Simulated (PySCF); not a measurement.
## Single-point calculation, with input and output: AlH₂BrF₂

AlH₂BrF₂, computed with RKS PBE0-D4/def2-TZVPP, density fitting (PySCF 2.14.0).

The geometry is a transition state. The reaction was set up to form Al1–Br6 and H2–H5 and to break Al1–H2 and H5–Br6 (atoms counted from 1 in the order of the input); sticks are drawn by distance alone. The geometry comes from this level: PBE0-D4/def2-TZVP.

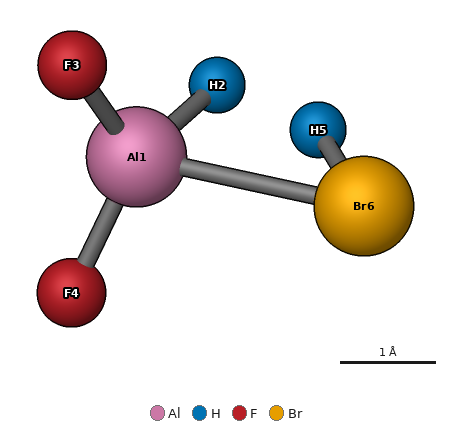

**Figure 1.** The input geometry (ball-and-stick view, seen at a tilt; atoms are numbered from 1 in the order of the input). Sticks mark near contacts.

Input file
```python
import json, numpy as np
from pyscf import gto, scf, dft, mp, cc
EV, BOHR = 27.211386245988, 0.529177210903
mol = gto.M(atom="""
Al -0.381921 0.469709 0.183870
H 0.421659 0.475870 -1.234300
F 0.224467 1.435846 1.360664
F -1.983960 0.133496 0.103003
H 0.872960 -0.731059 -0.775596
Br 0.846794 -1.783962 0.362357
""", basis="def2-tzvpp", charge=0, spin=0, max_memory=8670, verbose=0)
def mean_field(mol, dm=None):
    mf = dft.RKS(mol, xc="pbe0").density_fit()
    mf.conv_tol = 1e-9; mf.grids.level = 4
    mf.kernel(dm0=dm)
    if not mf.converged: mf = mf.newton().run(mf.mo_coeff, mf.mo_occ)
    assert mf.converged
    return mf
def d4(mol):
    from pyscf.dispersion.dftd4 import DFTD4Dispersion
    real = gto.M(atom=[(mol.atom_pure_symbol(i), mol.atom_coord(i)) for i in range(6)], unit='B', charge=mol.charge, spin=None, basis='def2-svp', verbose=0)
    r = DFTD4Dispersion(real, xc="pbe0", atm=True).get_dispersion(grad=True); return r["energy"], r["gradient"]
def energy_and_gradient(mol, dm=None):
    mf = mean_field(mol, dm); e, g = d4(mol)
    return mf, (mf.e_tot + e) * EV, (mf.nuc_grad_method().kernel()[:6] + g) * EV / BOHR
out = {}
mf = mean_field(mol); e = d4(mol)[0]
out.update(energy=(mf.e_tot + e) * EV, converged=True, dispersion=e * EV)
out['s2'] = mf.spin_square()[0]; out['nelec'] = mol.nelec
print(f"Total energy {out['energy']:.6f} eV, <S^2> {out['s2']:.4f}")
json.dump(out, open("out.json", "w"), default=float)
```

Run on 4 threads of AMD EPYC, 31 GiB of memory available, shared host.

Launched with:
```bash
OMP_NUM_THREADS=4 python run.py
```

What the program printed
```
Total energy -82099.948886 eV, <S^2> 0.0000
```

Summary

| quantity | value |
| --- | --- |
| outcome | converged |
| total energy | −82099.9489 eV |
| dispersion energy | −0.0957 eV |
| wall time | 3.2 s (CPU time 10 s) |
| peak memory | 0.71 GiB |
